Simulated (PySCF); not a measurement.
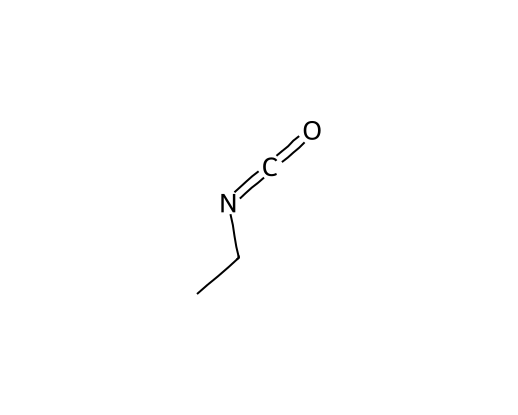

The drawing above gives the connectivity. The computed structure is the end point of a PBE0-D3(BJ)/def2-SVP optimisation. No frequency run is at hand to confirm it as a minimum.

Describe the 3D structure.

Formula C3H5NO. SMILES: `CCN=C=O`. It has no ring. Coordination: 2 C tetrahedral; 1 N bent; 1 C linear.

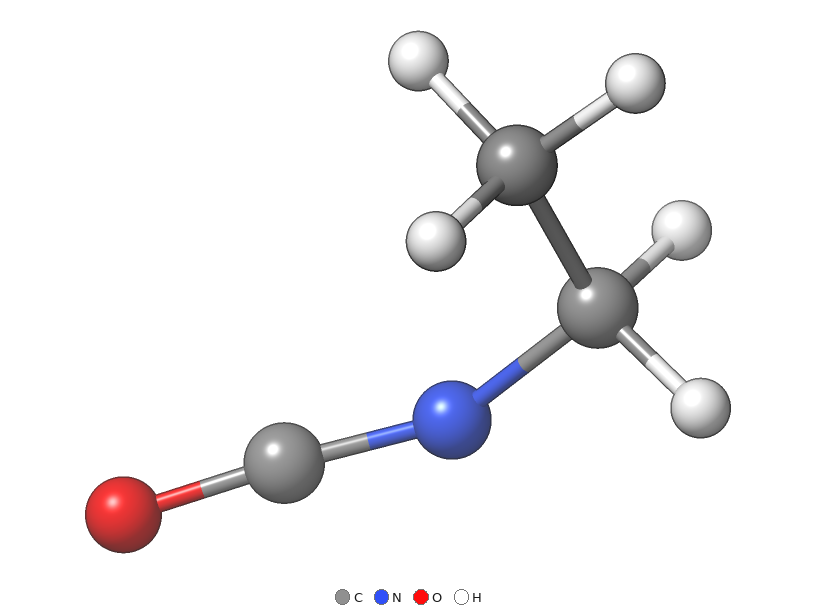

Cost: the PBE0-D3(BJ)/def2-SVP geometry optimisation behind this (10 atoms in its input) took 20 s on one thread of Arm Neoverse V2, with a peak memory of 0.39 GiB. The host was shared with other jobs.
